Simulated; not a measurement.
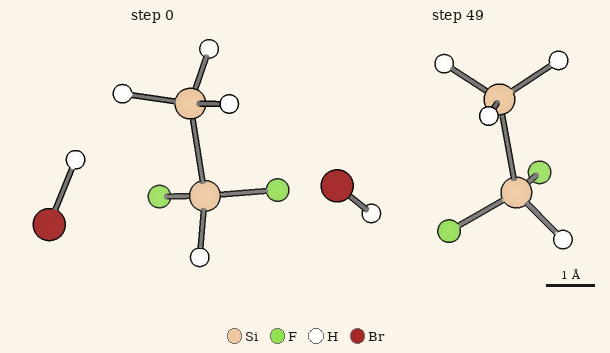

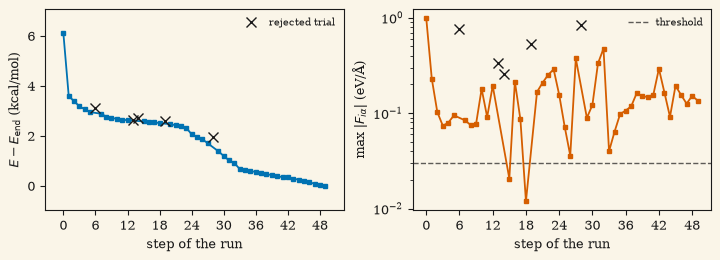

First and last geometry of a relaxation of Si₂H₅BrF₂, with the history of the run. Style: ball-and-stick. Shown at a tilt.

The run was meant to prepare an end point of a later path (reaction) calculation, from a guessed geometry; whether the relaxed structure still is that end point isn't judged here.

The calculation used RKS B3LYP-D4/def2-SVP.

Input
```yaml
crystal:
  periodic: [false, false, false]
  atoms:
    - { symbol: Si, position_ang: [-0.957385, -0.85612, 0.040662] }
    - { symbol: Si, position_ang: [1.037836, -0.039297, 0.715715] }
    - { symbol: F, position_ang: [-0.821254, -1.419773, -1.472608] }
    - { symbol: F, position_ang: [-1.171901, -2.160378, 0.990448] }
    - { symbol: H, position_ang: [-2.170734, -0.015809, 0.159883] }
    - { symbol: H, position_ang: [0.400504, 1.849134, -1.144822] }
    - { symbol: Br, position_ang: [-0.8227, 2.185411, -1.908625] }
    - { symbol: H, position_ang: [2.049798, -1.131027, 0.725768] }
    - { symbol: H, position_ang: [0.906788, 0.549565, 2.079356] }
    - { symbol: H, position_ang: [1.54895, 1.038394, -0.185778] }
basis:
  gaussian: { orbitals: def2-SVP }
hamiltonian:
  xc: b3lyp
  dispersion: d4
relax:
  f_tol: 0.03
  max_steps: 50
```

Launched with:
```bash
dft run input.yaml --threads 4 --pin off --max-ram 5120MiB --backend cpu --events-out ev --progress --plain --runs-dir out
```

Question: Did the run converge, and what did it change?

Answer: The relaxation stopped without meeting its thresholds, so the last structure isn't shown to be converged. It used up its limit of 50 steps. Over 44 accepted moves (49 points after the start) the energy falls by 6.11 kcal/mol. The largest force component goes from 1 to 0.14 eV/Å. The line search rejected the trial steps at points 6, 13, 14, 19, 28 of the run, counted from 0. The forces were under the threshold at step 15 (counted from 0), but the run went on from there. The largest moves after the best rigid fit, 1.38 Å, are those of F4 and H6. By element the largest moves are H 1.38 Å, F 1.37 Å, Br 1.03 Å, Si 0.16 Å. Near-neighbour distances that change, for instance: Si1–Si2 2.259 → 2.352 Å, H6–Br7 1.481 → 1.439 Å, Si1–F3 1.621 → 1.641 Å, Si1–H5 1.481 → 1.489 Å. Bond angles that change, for instance: Si2–Si1–F4 103.4° → 108.6°, H9–Si2–H10 107.3° → 111.1°, F3–Si1–H5 110.0° → 106.5°. Among other motions, groups turn about Si1–Si2 by about 100°. The run took 3 min on 4 threads of Arm Neoverse N1, on a shared host, peak memory 0.33 GiB.
